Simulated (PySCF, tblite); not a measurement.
# C₇H₈Br+, a complex of two parts: infrared bands, interaction energy and NMR shifts, part 2 of 3

tblite 0.8.0 and PySCF 2.14.0. Atoms count from 0, parts from 1. Earlier steps stand in the parts before.

## 5. Shielding tensors: PBE0/pcSseg-1

Job settings and geometry (Å):

```
{"job": {"kind": "nmr", "xc": "PBE0", "basis": "pcSseg-1"}, "charge": 1, "multiplicity": 1, "parts": [{"atoms": "0-13", "charge": 1, "multiplicity": 1}, {"atoms": "14-15", "charge": 0, "multiplicity": 1}]}
C      0.786630     1.408189    -0.056129
C     -0.598816     1.511533    -0.166519
C     -1.544847     0.494415    -0.176896
C     -1.342439    -0.881090    -0.082441
C     -0.145095    -1.574446     0.037897
C      1.151578    -1.067247     0.108277
C      1.564182     0.263509     0.062606
H      1.330844     2.349433    -0.070761
H     -0.990017     2.521747    -0.258656
H     -2.580197     0.812295    -0.272723
H     -2.240968    -1.492545    -0.113186
H     -0.227936    -2.657020     0.091853
H      1.944055    -1.805583     0.184747
H      2.637091     0.425153     0.131748
Br     1.166232    -1.342367     3.061240
H      1.725908    -2.098630     4.119578
```

With the program's defaults for keys left out, this is: GIAO PBE0/pcSseg-1 NMR shielding, non-relativistic, gas phase.

What it wrote:

```text
coarse grid: 63368 points
cycle   1  E = -2844.4652764574  dE =  1.359e-01  |g| = 6.856e-01  |ddm| = 3.849e+00
cycle   2  E = -2844.4786621683  dE = -1.339e-02  |g| = 3.064e-01  |ddm| = 4.651e-01
cycle   3  E = -2844.4826667249  dE = -4.005e-03  |g| = 6.524e-02  |ddm| = 1.225e-01
cycle   4  E = -2844.4829840814  dE = -3.174e-04  |g| = 1.100e-02  |ddm| = 5.076e-02
cycle   5  E = -2844.4830085680  dE = -2.449e-05  |g| = 3.683e-03  |ddm| = 1.417e-02
cycle   6  E = -2844.4830116410  dE = -3.073e-06  |g| = 1.664e-03  |ddm| = 4.726e-03
final grid: 134512 points
cycle   7  E = -2844.4829860060  dE =  2.197e-06  |g| = 3.171e-03  |ddm| = 5.063e-03
cycle   8  E = -2844.4829769411  dE =  9.065e-06  |g| = 6.249e-03  |ddm| = 9.018e-03
cycle   9  E = -2844.4829890787  dE = -1.214e-05  |g| = 2.659e-04  |ddm| = 6.030e-03
cycle  10  E = -2844.4829890920  dE = -1.331e-08  |g| = 3.046e-05  |ddm| = 2.283e-04
cycle  11  E = -2844.4829890922  dE = -2.256e-10  |g| = 9.771e-06  |ddm| = 3.647e-05
converged SCF energy = -2844.4829890922

GIAO shielding tensors (ppm)
atom      isotropic    diamagn.    paramagn.     s11        s22        s33       span
  0 C       24.361     255.771    -231.410    -91.882     -3.905    168.870    260.751
  1 C       25.330     255.831    -230.501    -90.416     -2.110    168.515    258.930
  2 C       24.991     255.841    -230.850    -90.804     -2.743    168.522    259.326
  3 C       24.911     255.735    -230.824    -91.030     -3.238    169.002    260.031
  4 C       24.019     255.582    -231.564    -90.273     -7.571    169.899    260.172
  5 C       20.753     256.227    -235.474    -95.520    -13.783    171.563    267.082
  6 C       25.637     255.533    -229.896    -88.335     -4.495    169.741    258.076
  7 H       22.141      28.517      -6.376     18.057     21.693     26.674      8.617
  8 H       22.163      28.469      -6.306     18.029     21.908     26.551      8.522
  9 H       22.158      28.473      -6.315     18.028     21.886     26.559      8.531
 10 H       22.145      28.548      -6.402     18.068     21.646     26.721      8.653
 11 H       22.072      28.845      -6.773     18.704     20.744     26.769      8.065
 12 H       21.706      29.423      -7.717     18.743     21.338     25.036      6.294
 13 H       22.155      28.731      -6.576     18.503     21.105     26.857      8.354
 14 Br    2487.726    3123.114    -635.388   2033.082   2283.990   3146.106   1113.024
 15 H       29.576      27.902       1.674     19.257     19.986     49.484     30.228

== part 1 alone, relaxed ==
coarse grid: 11944 points
cycle   1  E = -270.2525025852  dE =  1.332e+00  |g| = 1.226e-01  |ddm| = 3.645e+00
cycle   2  E = -270.2580341906  dE = -5.532e-03  |g| = 2.316e-02  |ddm| = 4.075e-01
cycle   3  E = -270.2581232700  dE = -8.908e-05  |g| = 1.593e-02  |ddm| = 4.275e-02
cycle   4  E = -270.2581905841  dE = -6.731e-05  |g| = 2.813e-03  |ddm| = 1.862e-02
cycle   5  E = -270.2581923444  dE = -1.760e-06  |g| = 5.267e-04  |ddm| = 2.576e-03
final grid: 116064 points
cycle   6  E = -270.2993155055  dE = -2.796e-05  |g| = 6.233e-03  |ddm| = 3.621e-02
cycle   7  E = -270.2993161066  dE = -6.010e-07  |g| = 6.141e-03  |ddm| = 1.180e-02
cycle   8  E = -270.2993260015  dE = -9.895e-06  |g| = 1.039e-03  |ddm| = 6.037e-03
cycle   9  E = -270.2993263025  dE = -3.009e-07  |g| = 3.157e-04  |ddm| = 1.226e-03
cycle  10  E = -270.2993263323  dE = -2.983e-08  |g| = 3.988e-05  |ddm| = 3.173e-04
cycle  11  E = -270.2993263325  dE = -1.883e-10  |g| = 2.912e-05  |ddm| = 6.058e-05
converged SCF energy = -270.2993263325

GIAO shielding tensors (ppm)
atom      isotropic    diamagn.    paramagn.     s11        s22        s33       span
  0 C       23.850     255.966    -232.116    -92.872     -4.412    168.834    261.706
  1 C       23.862     255.957    -232.095    -92.813     -4.467    168.865    261.678
  2 C       23.867     255.964    -232.097    -92.851     -4.403    168.854    261.705
  3 C       23.849     255.968    -232.119    -92.875     -4.420    168.842    261.716
  4 C       23.834     255.966    -232.132    -92.871     -4.454    168.827    261.698
  5 C       23.842     255.970    -232.129    -92.884     -4.412    168.821    261.704
  6 C       23.839     255.971    -232.132    -92.884     -4.432    168.834    261.718
  7 H       22.019      28.519      -6.500     17.850     21.421     26.787      8.937
  8 H       22.021      28.517      -6.496     17.851     21.424     26.788      8.937
  9 H       22.021      28.520      -6.499     17.849     21.423     26.790      8.940
 10 H       22.021      28.521      -6.500     17.850     21.422     26.792      8.942
 11 H       22.019      28.517      -6.498     17.850     21.421     26.785      8.935
 12 H       22.019      28.517      -6.499     17.847     21.422     26.787      8.939
 13 H       22.021      28.520      -6.499     17.848     21.423     26.792      8.944

== part 2 alone, relaxed ==
coarse grid: 9808 points
cycle   1  E = -2574.1679795757  dE = -1.231e+00  |g| = 6.757e-01  |ddm| = 1.163e+00
cycle   2  E = -2574.1762251048  dE = -8.246e-03  |g| = 3.046e-01  |ddm| = 2.868e-01
cycle   3  E = -2574.1819063148  dE = -5.681e-03  |g| = 5.665e-02  |ddm| = 1.464e-01
cycle   4  E = -2574.1822766079  dE = -3.703e-04  |g| = 5.916e-03  |ddm| = 3.845e-02
cycle   5  E = -2574.1822866239  dE = -1.002e-05  |g| = 6.263e-04  |ddm| = 6.414e-03
cycle   6  E = -2574.1822867119  dE = -8.807e-08  |g| = 2.311e-04  |ddm| = 8.757e-04
final grid: 18448 points
cycle   7  E = -2574.1822765425  dE = -1.726e-09  |g| = 2.604e-04  |ddm| = 5.230e-04
cycle   8  E = -2574.1822765430  dE = -5.411e-10  |g| = 2.743e-04  |ddm| = 4.593e-04
cycle   9  E = -2574.1822765523  dE = -9.336e-09  |g| = 7.345e-06  |ddm| = 2.098e-04
cycle  10  E = -2574.1822765524  dE = -1.228e-11  |g| = 5.766e-08  |ddm| = 1.090e-05
converged SCF energy = -2574.1822765524

GIAO shielding tensors (ppm)
atom      isotropic    diamagn.    paramagn.     s11        s22        s33       span
  0 Br    2598.206    3121.880    -523.674   2334.033   2334.033   3126.550    792.516
  1 H       31.029      28.480       2.549     22.179     22.179     48.728     26.549
```

It took 40 s on 1 thread of Arm Neoverse V2, shared host; peak memory 0.89 GiB.

No reference compound was run at this level, so shieldings alone are listed.

| atoms | environment | σ (ppm) |
| --- | --- | --- |
| C5 | carbon bonded to 2 C, H | 20.8 |
| C4 | carbon bonded to 2 C, H | 24.0 |
| C0 | carbon bonded to 2 C, H | 24.4 |
| C3 | carbon bonded to 2 C, H | 24.9 |
| C2 | carbon bonded to 2 C, H | 25.0 |
| C1 | carbon bonded to 2 C, H | 25.3 |
| C6 | carbon bonded to 2 C, H | 25.6 |
| H12 | hydrogen on a carbon bonded to 2 C | 21.71 |
| H11 | hydrogen on a carbon bonded to 2 C | 22.07 |
| H7 | hydrogen on a carbon bonded to 2 C | 22.14 |
| H10 | hydrogen on a carbon bonded to 2 C | 22.15 |
| H13 | hydrogen on a carbon bonded to 2 C | 22.15 |
| H9 | hydrogen on a carbon bonded to 2 C | 22.16 |
| H8 | hydrogen on a carbon bonded to 2 C | 22.16 |
| H15 | hydrogen on a bromine | 29.58 |
| Br14 | bromine bonded to H | 2488 |

The run also stored atomic charges by several schemes (e):

| atoms | Mulliken | IAO | Hirshfeld | ESP fit |
| --- | --- | --- | --- | --- |
| C0 | -0.03 | -0.06 | 0.04 | 0.05 |
| C1 | -0.03 | -0.07 | 0.04 | -0.02 |
| C2 | -0.03 | -0.07 | 0.04 | -0.01 |
| C3 | -0.03 | -0.07 | 0.04 | 0.03 |
| C4 | -0.01 | -0.06 | 0.03 | -0.08 |
| C5 | -0.08 | -0.06 | 0.03 | 0.01 |
| C6 | -0.01 | -0.07 | 0.04 | -0.08 |
| Br14 | -0.18 | -0.14 | -0.03 | -0.26 |

Mulliken charges:

C0 -0.03; C1 -0.03; C2 -0.03; C3 -0.03; C4 -0.01; C5 -0.08; C6 -0.01; H7 0.17; H8 0.17; H9 0.17; H10 0.17; H11 0.17; H12 0.17; H13 0.17; Br14 -0.18; H15 0.23

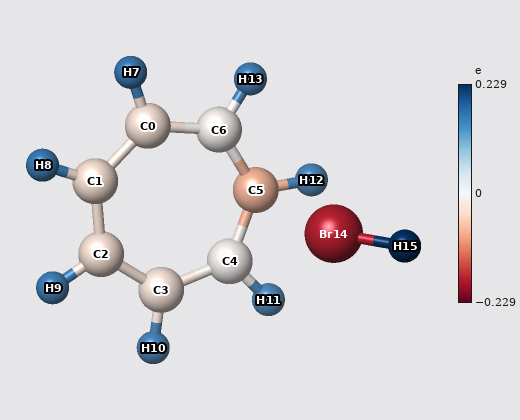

Mulliken charges, as colours on the atoms.

Mayer bond orders: C0–C1 1.42, C1–C2 1.43, C2–C3 1.42, C3–C4 1.43, C4–C5 1.41, C5–C6 1.41, C6–C0 1.43.

Ring of atoms C0, C1, C2, C3, C4, C5, C6: NICS(0) -5.9, NICS(1) -9.8, NICS(1)zz -26.9 ppm (means of both faces).

Against the parts alone, each relaxed by itself:

| atom | σ alone (ppm) | σ in the cluster | shift on binding (ppm) |
| --- | --- | --- | --- |
| Br14 | 2598.21 | 2487.73 | +110.48 |
| C5 | 23.84 | 20.75 | +3.09 |
| C6 | 23.84 | 25.64 | -1.80 |
| C1 | 23.86 | 25.33 | -1.47 |
| C2 | 23.87 | 24.99 | -1.12 |
| H15 | 31.03 | 29.58 | +1.45 |
| H12 | 22.02 | 21.71 | +0.31 |
| H8 | 22.02 | 22.16 | -0.14 |
| H9 | 22.02 | 22.16 | -0.14 |

## 6. Interaction energy: r2SCAN-D4/def2-SVPD

The job, as its differences from that of step 5:

```diff
@@ -1,2 +1,2 @@
-{"job": {"kind": "nmr", "xc": "PBE0", "basis": "pcSseg-1"}, "charge": 1, "multiplicity": 1, "parts": [{"atoms": "0-13", "charge": 1, "multiplicity": 1}, {"atoms": "14-15", "charge": 0, "multiplicity": 1}]}
+{"job": {"kind": "inter", "xc": "r2SCAN", "basis": "def2-SVPD", "disp": "d4"}, "charge": 1, "multiplicity": 1, "parts": [{"atoms": "0-13", "charge": 1, "multiplicity": 1}, {"atoms": "14-15", "charge": 0, "multiplicity": 1}]}
 C      0.786630     1.408189    -0.056129
```

Method: r2SCAN-D4/def2-SVPD interaction energy, counterpoise and uncorrected, gas phase.

What it wrote:

```text
part 1, own basis, geometry of the cluster
coarse grid: 53568 points
cycle   1  E = -270.3009851988  dE =  9.854e-01  |g| = 1.643e-01  |ddm| = 9.909e+00
cycle   2  E = -270.3046210211  dE = -3.636e-03  |g| = 1.161e-01  |ddm| = 2.282e+00
cycle   3  E = -270.3081499580  dE = -3.529e-03  |g| = 3.410e-02  |ddm| = 4.618e-01
cycle   4  E = -270.3084517828  dE = -3.018e-04  |g| = 8.585e-03  |ddm| = 2.071e-01
cycle   5  E = -270.3084493219  dE =  2.461e-06  |g| = 8.461e-03  |ddm| = 5.100e-02
cycle   6  E = -270.3084735257  dE = -2.420e-05  |g| = 8.255e-04  |ddm| = 2.307e-02
cycle   7  E = -270.3084736179  dE = -9.221e-08  |g| = 6.788e-04  |ddm| = 3.870e-03
final grid: 116064 points
cycle   8  E = -270.3106180613  dE = -4.100e-07  |g| = 1.297e-03  |ddm| = 2.458e-02
cycle   9  E = -270.3106166630  dE =  1.398e-06  |g| = 2.551e-03  |ddm| = 9.834e-03
cycle  10  E = -270.3106184808  dE = -1.818e-06  |g| = 3.555e-04  |ddm| = 6.718e-03
cycle  11  E = -270.3106185221  dE = -4.139e-08  |g| = 4.530e-05  |ddm| = 9.141e-04
cycle  12  E = -270.3106185227  dE = -5.140e-10  |g| = 2.120e-05  |ddm| = 1.682e-04
converged SCF energy = -270.3106185227

part 2, own basis, geometry of the cluster
coarse grid: 9808 points
cycle   1  E = -2574.4355183180  dE = -1.077e+00  |g| = 1.489e-01  |ddm| = 1.189e+00
cycle   2  E = -2574.4359666889  dE = -4.484e-04  |g| = 1.143e-01  |ddm| = 3.102e-01
cycle   3  E = -2574.4402448880  dE = -4.278e-03  |g| = 4.305e-02  |ddm| = 1.983e-01
cycle   4  E = -2574.4406790732  dE = -4.342e-04  |g| = 1.148e-03  |ddm| = 4.320e-02
cycle   5  E = -2574.4406792488  dE = -1.756e-07  |g| = 4.972e-04  |ddm| = 1.633e-03
final grid: 18448 points
cycle   6  E = -2574.4391542134  dE = -2.931e-08  |g| = 5.464e-04  |ddm| = 1.693e-03
cycle   7  E = -2574.4391542200  dE = -6.606e-09  |g| = 5.358e-04  |ddm| = 9.805e-04
cycle   8  E = -2574.4391542624  dE = -4.244e-08  |g| = 1.662e-05  |ddm| = 4.478e-04
cycle   9  E = -2574.4391542625  dE = -7.640e-11  |g| = 6.346e-06  |ddm| = 3.176e-05
converged SCF energy = -2574.4391542625

part 1, own basis, relaxed alone
coarse grid: 53568 points
cycle   1  E = -270.3010488444  dE =  9.856e-01  |g| = 1.643e-01  |ddm| = 9.913e+00
cycle   2  E = -270.3046863674  dE = -3.638e-03  |g| = 1.160e-01  |ddm| = 2.284e+00
cycle   3  E = -270.3082269071  dE = -3.541e-03  |g| = 3.356e-02  |ddm| = 4.623e-01
cycle   4  E = -270.3085315482  dE = -3.046e-04  |g| = 5.602e-03  |ddm| = 2.074e-01
cycle   5  E = -270.3085390716  dE = -7.523e-06  |g| = 3.864e-04  |ddm| = 4.498e-02
final grid: 116064 points
cycle   6  E = -270.3106853632  dE = -6.217e-07  |g| = 7.924e-04  |ddm| = 2.382e-02
cycle   7  E = -270.3106844363  dE =  9.269e-07  |g| = 1.830e-03  |ddm| = 7.116e-03
cycle   8  E = -270.3106855453  dE = -1.109e-06  |g| = 2.492e-04  |ddm| = 4.807e-03
cycle   9  E = -270.3106855645  dE = -1.918e-08  |g| = 4.254e-05  |ddm| = 8.409e-04
cycle  10  E = -270.3106855648  dE = -3.689e-10  |g| = 2.016e-05  |ddm| = 1.886e-04
converged SCF energy = -270.3106855648

part 2, own basis, relaxed alone
coarse grid: 9808 points
cycle   1  E = -2574.4355355589  dE = -1.076e+00  |g| = 1.488e-01  |ddm| = 1.190e+00
cycle   2  E = -2574.4360030178  dE = -4.675e-04  |g| = 1.139e-01  |ddm| = 3.095e-01
cycle   3  E = -2574.4402417700  dE = -4.239e-03  |g| = 4.292e-02  |ddm| = 1.977e-01
cycle   4  E = -2574.4406740246  dE = -4.323e-04  |g| = 1.144e-03  |ddm| = 4.313e-02
cycle   5  E = -2574.4406741987  dE = -1.742e-07  |g| = 4.956e-04  |ddm| = 1.628e-03
final grid: 18448 points
cycle   6  E = -2574.4391429731  dE = -2.763e-08  |g| = 5.356e-04  |ddm| = 1.661e-03
cycle   7  E = -2574.4391429791  dE = -5.966e-09  |g| = 5.246e-04  |ddm| = 9.644e-04
cycle   8  E = -2574.4391430212  dE = -4.208e-08  |g| = 1.826e-05  |ddm| = 4.387e-04
cycle   9  E = -2574.4391430213  dE = -1.169e-10  |g| = 6.850e-06  |ddm| = 3.417e-05
converged SCF energy = -2574.4391430213

cluster
final grid: 134512 points
cycle   1  E = -2844.7498798794  dE = -6.185e-03  |g| = 8.550e-02  |ddm| = 2.094e+00
cycle   2  E = -2844.7483073811  dE =  1.572e-03  |g| = 1.124e-01  |ddm| = 5.864e-01
cycle   3  E = -2844.7525637875  dE = -4.256e-03  |g| = 1.261e-02  |ddm| = 3.316e-01
cycle   4  E = -2844.7526038345  dE = -4.005e-05  |g| = 5.788e-03  |ddm| = 4.867e-02
cycle   5  E = -2844.7526138599  dE = -1.003e-05  |g| = 1.897e-03  |ddm| = 2.019e-02
cycle   6  E = -2844.7526149288  dE = -1.069e-06  |g| = 3.928e-04  |ddm| = 5.965e-03
cycle   7  E = -2844.7526149574  dE = -2.857e-08  |g| = 2.401e-04  |ddm| = 1.658e-03
cycle   8  E = -2844.7526149725  dE = -1.514e-08  |g| = 4.398e-05  |ddm| = 7.339e-04
cycle   9  E = -2844.7526149726  dE = -6.639e-11  |g| = 4.115e-05  |ddm| = 2.111e-04
cycle  10  E = -2844.7526149731  dE = -5.548e-10  |g| = 3.714e-06  |ddm| = 1.222e-04
converged SCF energy = -2844.7526149731

part 1 in the basis of the cluster
final grid: 134512 points
cycle   1  E = -270.3113694582  dE = -7.489e-04  |g| = 1.984e-03  |ddm| = 1.127e+00
cycle   2  E = -270.3113698832  dE = -4.249e-07  |g| = 1.770e-03  |ddm| = 3.152e-02
cycle   3  E = -270.3113705124  dE = -6.292e-07  |g| = 8.846e-04  |ddm| = 1.011e-02
cycle   4  E = -270.3113706824  dE = -1.701e-07  |g| = 5.183e-04  |ddm| = 3.371e-03
cycle   5  E = -270.3113707711  dE = -8.861e-08  |g| = 9.438e-05  |ddm| = 1.661e-03
cycle   6  E = -270.3113707734  dE = -2.329e-09  |g| = 2.974e-05  |ddm| = 3.018e-04
cycle   7  E = -270.3113707736  dE = -2.275e-10  |g| = 5.589e-06  |ddm| = 9.745e-05
converged SCF energy = -270.3113707736

part 2 in the basis of the cluster
final grid: 134512 points
cycle   1  E = -2574.4397267704  dE = -5.800e-04  |g| = 1.753e-03  |ddm| = 1.222e+00
cycle   2  E = -2574.4397274059  dE = -6.354e-07  |g| = 8.764e-04  |ddm| = 4.329e-02
cycle   3  E = -2574.4397274968  dE = -9.092e-08  |g| = 3.596e-04  |ddm| = 3.774e-03
cycle   4  E = -2574.4397275275  dE = -3.067e-08  |g| = 1.083e-04  |ddm| = 1.161e-03
cycle   5  E = -2574.4397275317  dE = -4.279e-09  |g| = 9.100e-06  |ddm| = 2.989e-04
cycle   6  E = -2574.4397275318  dE = -3.547e-11  |g| = 2.315e-06  |ddm| = 2.166e-05
converged SCF energy = -2574.4397275318

Interaction energy (kcal/mol)
  counterpoise       -1.706
  uncorrected        -2.541
  dispersion part    -0.754
  deformation         0.035
  binding            -1.671

Decomposition of the uncorrected value (kcal/mol)
  electrostatic      -5.217
  Pauli               9.028
  orbital            -5.598
  dispersion         -0.754

Charge of each part in the cluster: 0.956 0.044
```

Wall time 1.9 min (1 thread of Arm Neoverse V2, shared host); peak memory 0.65 GiB.

In short: -1.71 kcal/mol with counterpoise, basis-set superposition error 0.84.

[end of part 2 of 3]
